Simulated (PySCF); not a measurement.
CH6Cl3NSi2 (SMILES [SiH3]N[SiH2]C(Cl)(Cl)Cl)

The calculation's input:

```
{"job": {"kind": "uv", "xc": "PBE0", "basis": "def2-SVPD", "nstates": 8, "ntriplets": 3}, "charge": 0, "multiplicity": 1}
Si     2.387173    -0.117967    -0.386103
N      0.644728    -0.238845    -0.407640
Si    -0.453094     0.351122     0.764259
C     -2.202018     0.005131     0.005893
Cl    -2.418964    -1.728363    -0.306678
Cl    -2.410454     0.876656    -1.522272
Cl    -3.459768     0.532299     1.133936
H      2.819238    -0.603220    -1.694511
H      2.711396     1.287583    -0.156798
H      2.924493    -0.939069     0.701183
H      0.263078    -0.864713    -1.100102
H     -0.358229     1.798783     0.908183
H     -0.451968    -0.358909     2.042922
```

Launched as:

```sh
OMP_NUM_THREADS=1 python probes_run.py task.json out
```

Geometry: GFN2-xTB.

Level of theory: PBE0/def2-SVPD, SCF density, gas phase in PySCF.

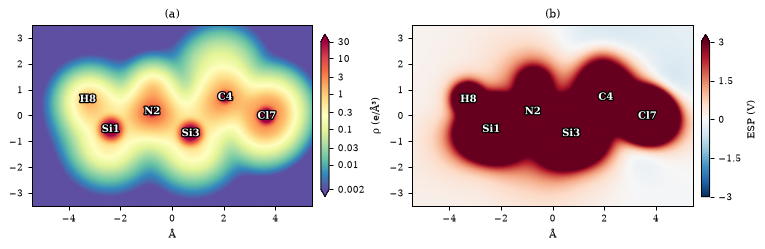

Figure 1. (a) total electron density; (b) molecular electrostatic potential on the plane of atoms Si3, C4 and Cl7.

> Describe what can be read from this map.

- The section cuts through Si, N, C, Cl and H sites.
- Si–N (1.71 Å): ρ at the midpoint is about 1.1 e/Å³.
- C–Cl (1.77 Å): the density is about 1.4 e/Å³ at the midpoint.
- C–Si (1.94 Å): ρ is about 0.9 e/Å³ halfway.
- Si–H (1.46 Å): ρ is about 0.8 e/Å³ halfway.
- In this plane, outside the dense part of the molecule, the potential is most negative (−0.5 V) near Cl7.

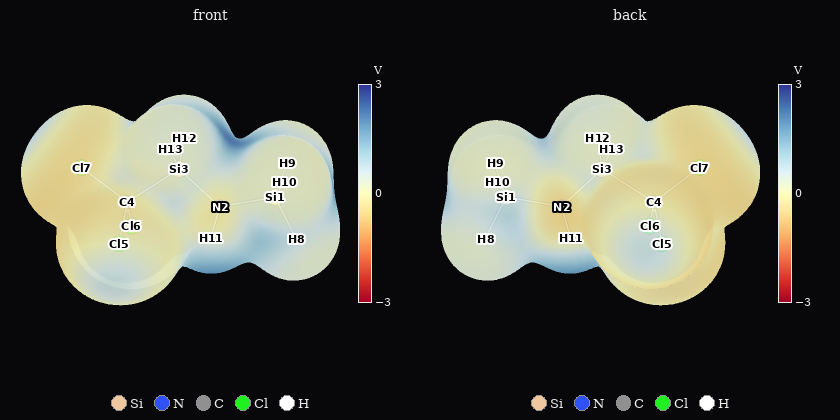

Figure 2. The electrostatic potential painted on the density surface at 0.002 e/bohr³, seen from the front and from behind; red is negative and blue positive.

> Where is the surface potential most negative and most positive?

The most negative region (about −0.5 V, or −12 kcal/mol for a unit charge) lies over N2, Cl6 and Cl7, the most positive (about +2.2 V, or +51 kcal/mol for a unit charge) over Si1 and Si3. Cl5 shows a σ-hole: about +0.8 V, or +18 kcal/mol for a unit charge at the tip opposite its bond, against about −0.1 V on its flanks. Cl6 shows a σ-hole: about +0.8 V, or +18 kcal/mol for a unit charge at the tip opposite its bond, against about −0.4 V, or −9 kcal/mol for a unit charge on its flanks. Cl7 shows a σ-hole: about +0.8 V, or +18 kcal/mol for a unit charge at the tip opposite its bond, against about −0.3 V, or −7 kcal/mol for a unit charge on its flanks.

Cost: the TDDFT PBE0/def2-SVPD run behind this (13 atoms in its input) took 88 s of wall time on one thread of Arm Neoverse N1, with a peak memory of 0.88 GiB. The host was shared, so the time is rough.
